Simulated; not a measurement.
# GeSe2 monolayer (2H): modes against uniaxial strain along the armchair direction, normal to a, with the width clamped, part 2 of 2

Aim: how do the optical modes of GeSe2 monolayer (2H) shift and split under this strain?

DFT PBE, scalar-relativistic, plane waves, PAW; PAW set soft_1.

So far. Step 3 (Tight relaxation): The largest force component left is 0.0022 meV/Å, within the tolerances set.

## Step 4: Zone-centre response at rest

Phonons follow from the second derivative of the energy, found here by linear response.

The modes at rest are the reference of the series.

input.yaml

```yaml
crystal:
  lattice:
    - [3.5341328992, 0.0, 0.0]
    - [-1.7670664496, 3.0606488711, 0.0]
    - [0.0, 0.0, 30.46]
  atoms:
    - { symbol: Ge, position: [0.3333333333, 0.6666666667, 0.3282994091] }
    - { symbol: Se, position: [0.6666666667, 0.3333333333, 0.3836375169] }
    - { symbol: Se, position: [0.6666666667, 0.3333333333, 0.2729613012] }
  periodic: [true, true, false]
kpoints:
  mp_grid: { grid: [15, 15, 1] }
hamiltonian:
  xc: pbe
  pseudopotentials: { kind: paw, paw: { folder: soft_1 } }
scf:
  occupations: { method: methfessel_paxton, width: 0.2 }
output:
  eigenvalues: true
phonons:
  method: dfpt
```

Started as:

```
$ dft run input.yaml --threads 4 --pin off --max-ram 16384MiB --backend cpu --events-out ev --progress --plain --runs-dir out
```

Numbers of over 12 decimals in the logs are rounded to 6 here.

The program printed:

```text
Warning: crystal.symmetry: narrowed to the stabiliser of the run's FFT grids — unitary ops 12 → 6. A phonons.method: dfpt run fills in the rows of the dynamical matrix that it does not solve by its symmetry operations, which is exact only for operations that map its FFT grids onto themselves: filled in by any other, the frequencies could depend on the order in which like atoms are typed, or, by more than the grids' own error, on where the crystal sits among the grids' points. Excluded: 6 operations. The run can therefore solve more perturbations, solve them on more k-points, or both, and cost more. [rest of the remark cut]
[...]
Crystal: 3 atoms, lattice volume = 329.478 Å³
Basis set: ecut = 420 eV, 6371 PW (Γ), exchange–correlation on 48×48×432 points (8 copies of the dense FFT grid, shifted against one another)
Bands: 28, of which v1, the nominal top of the filled ones, is band 23 counted from 1 (22 counted from 0)
Symmetry: 12 space group operations
k-points: 64 of 225 (irreducible under 2 space group operations, time reversal used)
[...]
SCF iter  11: F=-15232.675111 eV  HF=-15232.675111 eV  |F-HF|=4.18e-11  |Δ(HF+E_count)|=   1.01e-9  S|Δr|=    0.00e0  Δρ=1.07e-8  dr2=4.74e-13  ethr=1.00e-12  ⟨swp⟩=14.1  Hψ=11927  notcnv=0
SCF 1 converged in 11 iterations: F = -15232.675111 eV  dr2 = 4.74e-13
[...]
DFPT response loops at Γ: preconditioner auto → none (partly filled bands, converged f_vac=0.765); β = 0.50; Broyden in place of MSR1
SCF converged after 11 iterations
[...]
Free energy (F): -15232.675111 eV
[...]
Internal energy: -15232.681333 eV  (E = F + TS)
E sigma→0 (E₀):  -15232.676666 eV
Entropy (-TS):   0.006223 eV (2.074 meV/atom)
Fermi energy:    -5.567642 eV
Step filling:    the computed levels leave a gap of 0.0000 eV = 0.0 smearing widths at the electron count; against every level under it full and every level over it empty, smearing changes F+E_penalty+E_count by +4.277 meV and its σ→0 estimate by +2.722 meV
[...]
--- Band table (eV; the first three rows and the last of 64) ---
  k-point 0: bands = [... 19 lower, -6.0198, -6.0198, -5.0134, -5.0134, -4.9267, -1.6087 (-1.6087°), -1.6087 (-1.6087°), -1.4737, ... 1 higher]
  k-point 1: bands = [... 19 lower, -6.6623, -6.1364, -5.3908, -5.0722, -4.5005, -1.7981 (-1.7981°), -1.4914 (-1.4914°), -1.1929, ... 1 higher]
  k-point 2: bands = [... 19 lower, -7.6868, -6.4304, -6.1903, -5.2308, -4.1774, -2.1051, -1.2215 (-1.2215°), -0.7048, ... 1 higher]
  k-point 63: bands = [... 19 lower, -9.5685, -9.2153, -7.2638, -6.2319, -5.0386, -2.5965, -0.7712, -0.3601, ... 1 higher]
  ° read free of the cell's end (the report's vacuum.weakly_bound_levels)
--- Phonons (Γ-DFPT): 6 representative perturbations + reference, on 64 of 225 k-points (Σ response iterations 22) ---
  ASR residual: 5.939e-5 → 0.000e0 eV/Å²; symmetrization residual: 2.813e-5 eV/Å²
  The last average, over the group as it would stand without the narrowing to the FFT grids, took up to 4.019e-5 eV/Å² of the zone centre's force constants
  ASR residual per site (eV/Å²): 2.63e-5 5.94e-5 4.98e-5
  Γ frequencies (cm⁻¹): -87.90 -87.90 0.00 0.00 0.00 132.05 132.05 172.12 181.13
  non-analytic LO–TO correction: not included (Born effective charges unavailable; polar crystals: no LO–TO splitting at Γ)
```

Wall time 1.8 min (4 threads of Arm Neoverse V1, shared host); peak memory 2.1 GiB; 6.9 min of CPU time.

In the SCF lines HF is the Harris–Foulkes energy and dr2 the Hartree energy of the density residual, in eV; the loop may stop once dr2 is under the threshold and the program's other checks hold. Hψ counts applications of the Hamiltonian.

Numbers from this step:

| Property | Result |
| --- | --- |
| sum-rule residual before enforcement | 5.94e-5 eV/Å² |
| point group | -6m2 |
| highest optical mode at the zone centre (no LO-TO term) | 181.1 cm⁻¹ |
| lowest optical zone-centre mode | -87.9 cm⁻¹ |

Patterns of degenerate modes are one choice out of their space. Modes at Γ, with each element's share of the kinetic energy (negative means imaginary):

```csv
mode,frequency (cm⁻¹),symmetry,Ge %,Se %
1,-87.9,E'',0,100
2,-87.9,E'',0,100
3,0.0,acoustic,31,69
4,0.0,acoustic,32,68
5,0.0,acoustic,32,68
6,132.1,E',68,32
7,132.1,E',68,32
8,172.1,A2'',68,32
9,181.1,A1',0,100
```

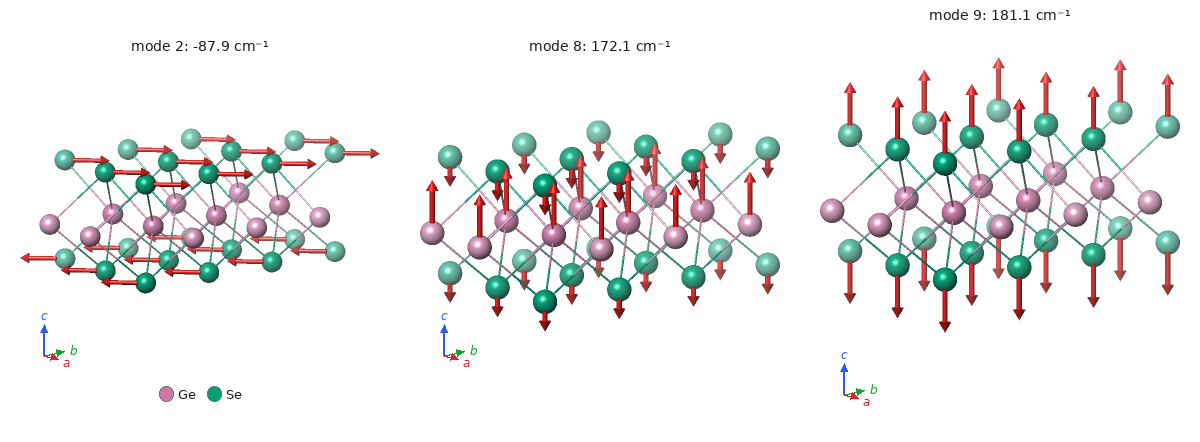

Displacement patterns of modes 2, 8 and 9 at Γ; arrows are exaggerated. 2×3×1 cells are drawn. Some periodic images of atoms are drawn too.

Before it was imposed, the acoustic sum rule was missed by 5.9e-5 eV/Å². Small misses are needed for a sound result but don't prove that mesh and cutoff are converged. The lowest optical mode is imaginary, 87.9i cm⁻¹, so the energy falls along it.

## Step 5: Relaxation of a member: uniaxial strain of +5 % along the armchair direction, normal to a, with the width clamped

The cell takes a uniaxial strain of +5 % along the armchair direction, normal to a, with the width clamped. The cell is held, and the atoms relax in it.

input.yaml, the sections that differ from step 4:

```yaml
crystal:
  lattice:
    - [3.5341328992, 0.0, 0.0]
    - [-1.7670664496, 3.2136813146, 0.0]
    - [0.0, 0.0, 30.46]
  atoms:
    - { symbol: Ge, position: [0.3333171166, 0.6666342333, 0.3282994091] }
    - { symbol: Se, position: [0.666674775, 0.33334955, 0.3833006299] }
    - { symbol: Se, position: [0.666674775, 0.33334955, 0.2732981883] }
  periodic: [true, true, false]
output:
  forces: true
  stress: true
  eigenvalues: true
relax:
  adjacent_minimum: "off"
  f_tol: 0.001
  max_steps: 60
# kpoints, hamiltonian, scf: as in step 4
# phonons: removed
```

The program printed:

```text
[...]
--- Relaxed structure (4 steps of the walk, 3 accepted, 0 SCFs on fresh bases) ---
  F+E_penalty+E_count = -15232.62513940 eV   max|allowed force component| = 1.626e-4 eV/Å
  cell:  # Å, volume = 345.9518 Å³
    - [3.5341328992, 0.0, 0.0]
    - [-1.7670664496, 3.2136813146, 0.0]
    - [0.0, 0.0, 30.46]
  atoms:
    - { symbol: Ge, position: [0.333001, 0.666002, 0.3282994091] }
    - { symbol: Se, position: [0.666833, 0.333666, 0.383246] }
    - { symbol: Se, position: [0.666833, 0.333666, 0.273353] }
[key lines of the parts left out:]
SCF converged after 4 iterations
Free energy (F): -15232.625139 eV
Fermi energy:    -5.730864 eV
P = ½ c Tr σ = -1.9021 N/m
```

Elapsed: 62 s, on 4 threads; peak memory 0.96 GiB; 4 min of CPU time.

Hardly anything moved in the relaxation; the energy changed by under 0.2 meV an atom.

This step gave:

- area per atom: 3.786 Å²

The largest force component left is 0.16 meV/Å.

## Step 6: Modes of this member: uniaxial strain of +5 % along the armchair direction, normal to a, with the width clamped

The zone-centre modes follow for uniaxial strain of +5 % along the armchair direction, normal to a, with the width clamped.

input.yaml, the sections that differ from step 5:

```yaml
crystal:
  lattice:
    - [3.5341328992, 0.0, 0.0]
    - [-1.7670664496, 3.2136813146, 0.0]
    - [0.0, 0.0, 30.46]
  atoms:
    - { symbol: Ge, position: [0.3330010208, 0.6660020416, 0.3282994091] }
    - { symbol: Se, position: [0.6668328229, 0.3336656458, 0.3832457306] }
    - { symbol: Se, position: [0.6668328229, 0.3336656458, 0.2733530876] }
  periodic: [true, true, false]
output:
  eigenvalues: true
phonons:
  method: dfpt
# kpoints, hamiltonian, scf: as in step 5
# relax: removed
```

The program printed:

```text
[...]
Crystal: 3 atoms, lattice volume = 345.952 Å³
Basis set: ecut = 420 eV, 6719 PW (Γ), exchange–correlation on 60×60×432 points (8 copies of the dense FFT grid, shifted against one another)
Bands: 28, of which v1, the nominal top of the filled ones, is band 23 counted from 1 (22 counted from 0)
Symmetry: 4 space group operations
k-points: 64 of 225 (irreducible under 2 space group operations, time reversal used)
[...]
SCF iter  11: F=-15232.625139 eV  HF=-15232.625139 eV  |F-HF|=2.55e-11  |Δ(HF+E_count)|=  7.79e-10  S|Δr|=    0.00e0  Δρ=2.26e-8  dr2=1.93e-12  ethr=1.00e-12  ⟨swp⟩=13.0  Hψ=11518  notcnv=0
SCF 1 converged in 11 iterations: F = -15232.625139 eV  dr2 = 1.93e-12
[...]
SCF converged after 11 iterations
[...]
Free energy (F): -15232.625139 eV
[...]
Internal energy: -15232.631986 eV  (E = F + TS)
E sigma→0 (E₀):  -15232.626851 eV
Entropy (-TS):   0.006847 eV (2.282 meV/atom)
Fermi energy:    -5.730873 eV
[...]
--- Band table (eV; the first three rows and the last of 64) ---
  k-point 0: bands = [... 19 lower, -6.4636, -6.1907, -5.4240, -5.3535, -5.1562, -2.1860, -1.8940 (-1.8940°), -1.7190, ... 1 higher]
  k-point 1: bands = [... 19 lower, -7.0635, -6.2792, -5.7498, -5.1988, -4.9033, -2.2996, -1.6214 (-1.6214°), -1.6111, ... 1 higher]
  k-point 2: bands = [... 19 lower, -7.6178, -6.5074, -6.4147, -5.3151, -4.4946, -2.4758, -1.3834 (-1.3834°), -1.0814, ... 1 higher]
  k-point 63: bands = [... 19 lower, -9.5640, -9.1824, -7.2183, -6.1384, -5.2594, -2.6681, -1.3327, -0.8037, ... 1 higher]
  ° read free of the cell's end (the report's vacuum.weakly_bound_levels)
[...]
ASR residual: 6.561e-5 → 0.000e0 eV/Å²; symmetrization residual: 8.612e-6 eV/Å²
[...]
ASR residual per site (eV/Å²): 3.98e-5 3.47e-5 6.56e-5
  Γ frequencies (cm⁻¹): -106.93 -102.32 0.00 0.00 0.00 109.18 125.69 169.91 184.60
[...]
```

It took 2.7 min on 4 threads; peak memory 2.3 GiB.

This step gave:

```yaml
sum_rule_residual_before_enforcement: 6.56e-5 eV/Å²
point_group: mm2
highest_optical_mode_at_the_zone_centre_no_lo_to_term: 184.6 cm⁻¹
lowest_optical_zone_centre_mode: -106.9 cm⁻¹
```

Patterns of degenerate modes are one choice out of their space. Modes at Γ, with each element's share of the kinetic energy (negative means imaginary):

```csv
mode,frequency (cm⁻¹),symmetry,Ge %,Se %
1,-106.9,B1,0,100
2,-102.3,A2,0,100
3,0.0,acoustic,31,69
4,0.0,acoustic,31,69
5,0.0,acoustic,31,69
6,109.2,A1,68,32
7,125.7,B2,68,32
8,169.9,B1,68,32
9,184.6,A1,0,100
```

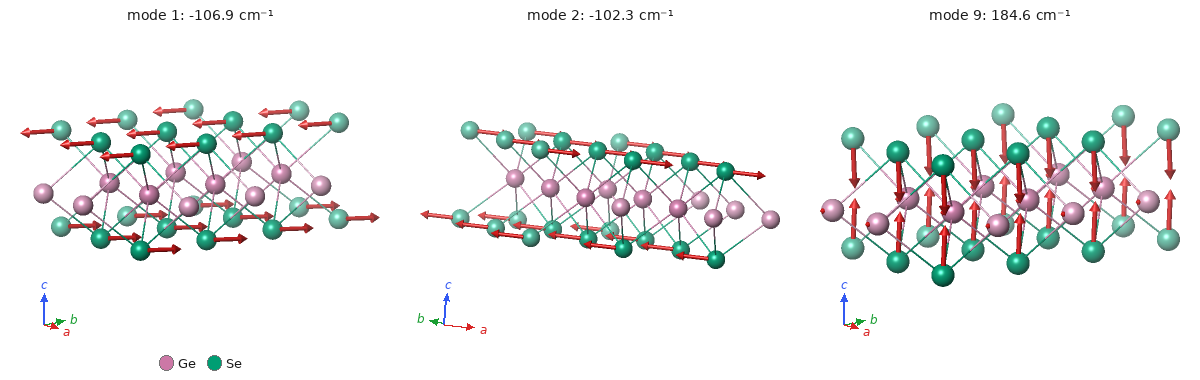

Displacement patterns of modes 1, 2 and 9 at Γ; arrows are exaggerated. 2×3×1 cells are drawn. Some periodic images of atoms are drawn too.

The lowest optical mode is imaginary, 106.9i cm⁻¹, so the energy falls along it, and the highest lies at 184.6 cm⁻¹.

## Step 7: A member of the series: uniaxial strain of -3 % along the armchair direction, normal to a, with the width clamped

The cell takes a uniaxial strain of -3 % along the armchair direction, normal to a, with the width clamped. The cell is held, and the atoms relax in it.

input.yaml, the sections that differ from step 6:

```yaml
crystal:
  lattice:
    - [3.5341328992, 0.0, 0.0]
    - [-1.7670664496, 2.968829405, 0.0]
    - [0.0, 0.0, 30.46]
  atoms:
    - { symbol: Ge, position: [0.3328182116, 0.6656364232, 0.3282994091] }
    - { symbol: Se, position: [0.6669242275, 0.3338484551, 0.3839118569] }
    - { symbol: Se, position: [0.6669242275, 0.3338484551, 0.2726869613] }
  periodic: [true, true, false]
output:
  forces: true
  stress: true
  eigenvalues: true
relax:
  adjacent_minimum: "off"
  f_tol: 0.001
  max_steps: 60
# kpoints, hamiltonian, scf: as in step 6
# phonons: removed
```

The program printed:

```text
[...]
Crystal: 3 atoms, lattice volume = 319.594 Å³
Basis set: ecut = 420 eV, 6225 PW (Γ), exchange–correlation on 48×48×432 points (8 copies of the dense FFT grid, shifted against one another)
Bands: 28, of which v1, the nominal top of the filled ones, is band 23 counted from 1 (22 counted from 0)
Symmetry: 4 space group operations
[...]
--- Relaxed structure (5 steps of the walk, 5 accepted, 0 SCFs on fresh bases) ---
  F+E_penalty+E_count = -15232.65482713 eV   max|allowed force component| = 8.502e-6 eV/Å
  cell:  # Å, volume = 319.5936 Å³
    - [3.5341328992, 0.0, 0.0]
    - [-1.7670664496, 2.968829405, 0.0]
    - [0.0, 0.0, 30.46]
  atoms:
    - { symbol: Ge, position: [0.332435, 0.664869, 0.328299] }
    - { symbol: Se, position: [0.667116, 0.334232, 0.384091] }
    - { symbol: Se, position: [0.667116, 0.334232, 0.272508] }
[key lines of the parts left out:]
SCF converged after 4 iterations
Free energy (F): -15232.654827 eV
Fermi energy:    -5.500721 eV
P = ½ c Tr σ = 1.3178 N/m
```

It took 64 s on 4 threads; peak memory 0.91 GiB.

Step by step:

```
step  energy less that of the first step (eV)  largest force component (eV/Å)
   1                                   0.0000                          0.0484
   2                                  -0.0001                          0.0416
   3                                  -0.0003                          0.0070
   4                                  -0.0003                          0.0040
   5                                  -0.0003                          0.0000
```

Forces are held to the 4 operations that the run works with; a distortion that breaks them can't arise in this run.

Final coordinates:

```cif
data_structure
_symmetry_space_group_name_H-M 'P 1'
_symmetry_Int_Tables_number 1
_cell_length_a 3.5341
_cell_length_b 3.4549
_cell_length_c 30.4600
_cell_angle_alpha 90.000
_cell_angle_beta 90.000
_cell_angle_gamma 120.761
_cell_volume 319.59
loop_
_atom_site_label
_atom_site_type_symbol
_atom_site_fract_x
_atom_site_fract_y
_atom_site_fract_z
_atom_site_occupancy
Ge1 Ge 0.33243 0.66487 0.32830 1
Se2 Se 0.66712 0.33423 0.38409 1
Se3 Se 0.66712 0.33423 0.27251 1
```

Numbers from this step:

| Quantity | Value |
| --- | --- |
| area per atom | 3.497 Å² |

The largest force component left is 0.0085 meV/Å.

## Step 8: Modes of this member: uniaxial strain of -3 % along the armchair direction, normal to a, with the width clamped

The zone-centre modes follow for uniaxial strain of -3 % along the armchair direction, normal to a, with the width clamped.

input.yaml, the sections that differ from step 7:

```yaml
crystal:
  lattice:
    - [3.5341328992, 0.0, 0.0]
    - [-1.7670664496, 2.968829405, 0.0]
    - [0.0, 0.0, 30.46]
  atoms:
    - { symbol: Ge, position: [0.3324347157, 0.6648694315, 0.3282994091] }
    - { symbol: Se, position: [0.6671159755, 0.334231951, 0.384090864] }
    - { symbol: Se, position: [0.6671159755, 0.334231951, 0.2725079542] }
  periodic: [true, true, false]
output:
  eigenvalues: true
phonons:
  method: dfpt
# kpoints, hamiltonian, scf: as in step 7
# relax: removed
```

The program printed:

```text
[...]
Crystal: 3 atoms, lattice volume = 319.594 Å³
Basis set: ecut = 420 eV, 6225 PW (Γ), exchange–correlation on 48×48×432 points (8 copies of the dense FFT grid, shifted against one another)
Bands: 28, of which v1, the nominal top of the filled ones, is band 23 counted from 1 (22 counted from 0)
Symmetry: 4 space group operations
[...]
k-point 63: bands = [... 19 lower, -9.5623, -9.1850, -7.2754, -6.3043, -4.9444, -2.5656, -0.4823, -0.1324, ... 1 higher]
  ° read free of the cell's end (the report's vacuum.weakly_bound_levels)
[...]
ASR residual: 5.113e-5 → 0.000e0 eV/Å²; symmetrization residual: 1.591e-5 eV/Å²
[...]
ASR residual per site (eV/Å²): 3.50e-5 5.11e-5 5.09e-5
  Γ frequencies (cm⁻¹): -76.20 -72.12 0.00 0.00 0.00 132.88 139.96 164.31 172.18
[...]
[key lines of the parts left out:]
SCF converged after 11 iterations
Free energy (F): -15232.654827 eV
Fermi energy:    -5.500719 eV
```

Wall time 2.3 min (4 threads); peak memory 2.1 GiB.

This step gave:

```yaml
sum_rule_residual_before_enforcement: 5.11e-5 eV/Å²
highest_optical_mode_at_the_zone_centre_no_lo_to_term: 172.2 cm⁻¹
lowest_optical_zone_centre_mode: -76.2 cm⁻¹
```

Patterns of degenerate modes are one choice out of their space. Modes at Γ, with each element's share of the kinetic energy (negative means imaginary):

```
mode  frequency (cm⁻¹)  symmetry  Ge %  Se %
   1             -76.2        A2     0   100
   2             -72.1        B1     0   100
   3               0.0  acoustic    32    68
   4               0.0  acoustic    31    69
   5               0.0  acoustic    31    69
   6             132.9        B2    68    32
   7             140.0        A1    68    32
   8             164.3        B1    68    32
   9             172.2        A1     0   100
```

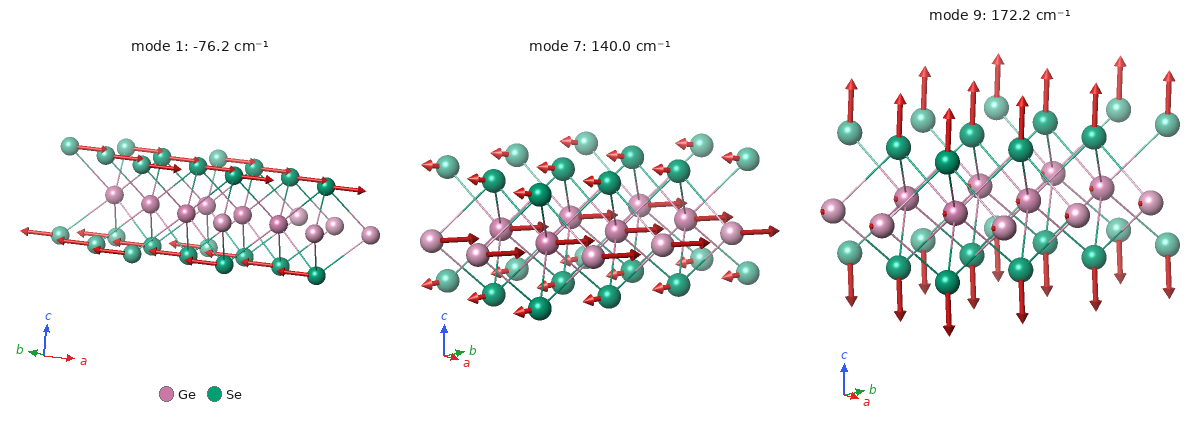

Displacement patterns of modes 1, 7 and 9 at Γ; arrows are exaggerated. 2×3×1 cells are drawn. Some periodic images of atoms are drawn too.

The lowest optical mode is imaginary, 76.2i cm⁻¹, so the energy falls along it, and the highest lies at 172.2 cm⁻¹.

For the highest optical mode at the zone centre (no LO-TO term), step 4 gave 181 cm⁻¹; this run, with strain -3 %, gives 172 cm⁻¹ (-5 %).

## Step 9: The series together

The members are set side by side, also those not shown above.

Energies are extrapolated to zero smearing, and E0 is that at rest; imaginary frequencies occur in the series; the cell is clamped and the atoms are relaxed; all runs use 15×15×1 k points and Methfessel-Paxton smearing of 0.2 eV. State of the crystal along the series:

| strain (%) | E - E0 (meV/atom) |
| --- | --- |
| -3 | 7.031 |
| -2 | 3.133 |
| -1 | 0.7925 |
| 0 | 0 |
| 1 | 0.6905 |
| 2 | 2.775 |
| 3 | 6.171 |
| 4 | 10.81 |
| 5 | 16.61 |

Optical modes are counted from below at rest and tracked from member to member by their patterns, and modes that stay within 0.3 cm⁻¹ of each other stand once; labels, where given, are those at rest, then, where named, those of the strained cell; imaginary frequencies occur in the series; the cell is clamped and the atoms are relaxed; all runs use 15×15×1 k points and Methfessel-Paxton smearing of 0.2 eV. Optical modes along the series:

| strain (%) | optical mode 1 E'' single part (cm⁻¹) | optical mode 2 E'' to A2 single part (cm⁻¹) | optical mode 3 E' to A1 single part (cm⁻¹) | optical mode 4 E' single part (cm⁻¹) | optical mode 5 A2'' (cm⁻¹) | optical mode 6 A1' to A1 (cm⁻¹) |
| --- | --- | --- | --- | --- | --- | --- |
| -3 | -72.12 | -76.2 | 140 | 132.9 | 164.3 | 172.2 |
| -2 | -78.22 | -80.75 | 138.3 | 133.2 | 168.1 | 176.8 |
| -1 | -83.35 | -84.56 | 135.5 | 132.8 | 170.7 | 179.3 |
| 0 | -87.9 | -87.9 | 132.1 | 132.1 | 172.1 | 181.1 |
| 1 | -92.15 | -90.96 | 128.1 | 131 | 172.8 | 182.7 |
| 2 | -96.25 | -93.83 | 123.8 | 129.8 | 172.8 | 184.2 |
| 3 | -100.1 | -96.75 | 119.3 | 128.4 | 172.2 | 185.4 |
| 4 | -103.7 | -99.6 | 114.4 | 127 | 171.1 | 185.7 |
| 5 | -106.9 | -102.3 | 109.2 | 125.7 | 169.9 | 184.6 |

Value and slope at zero strain of a cubic (a lower polynomial where under five rows exist) through the rows within 2 % of rest. Slopes at rest:

```
                               mode  frequency (cm⁻¹)  shift per percent of strain (cm⁻¹)
optical mode 3 E' to A1 single part             132.1                                -3.7
      optical mode 4 E' single part               132                               -0.88
                optical mode 5 A2''             172.1                                1.05
           optical mode 6 A1' to A1             181.2                                1.62
```

## Step 10: What came out

```json
{
  "members": "9",
  "highest optical mode at the zone centre (no LO-TO term), at rest": "181.1 cm⁻¹",
  "optical mode 3 E' to A1 single part, shift per percent": "-3.70 cm⁻¹",
  "optical mode 4 E' single part, shift per percent": "-0.88 cm⁻¹",
  "optical mode 5 A2'', shift per percent": "1.05 cm⁻¹",
  "optical mode 6 A1' to A1, shift per percent": "1.62 cm⁻¹"
}
```

In words: The strain lowers the symmetry: the level at 132.1 cm⁻¹ splits, into 109.2 and 125.7 cm⁻¹ at +5 %. Within 2 % of rest optical mode 4 E' single part, optical mode 5 A2'' and optical mode 6 A1' to A1 bend away from a straight line, so a single slope holds only near rest. The fastest shift in the table of slopes is -3.7 cm⁻¹ for each percent (optical mode 3 E' to A1 single part). The width is clamped, so the contraction across the strain that a free sheet shows is left out. A mode is imaginary at strain (%) -3, -2, -1, 0, 1, 2, 3, 4 and 5, where this structure is not a minimum. These are harmonic frequencies at zero temperature: anharmonic shifts, linewidths and thermal expansion are left out. With no gap, or one that is small against the smearing, the frequencies hang on the k mesh and the smearing, most of all near Kohn anomalies. A semilocal functional can close a gap that the real compound would have, so the metallic treatment may be an artefact of the level. The starting cell was built on a prototype and not taken from a measurement. Only the zone centre was solved, so an instability at another wavevector cannot show here.

[Logs are printed without paths, hosts, clocks, repeated set-up lines and the standing remarks that a program may print on its own settings, such as how far it seeks lower states.]

[Hosts, paths, dates, database ids (printed as entryN), source tags and the programs' standing remarks are cut or masked in the printed files.]
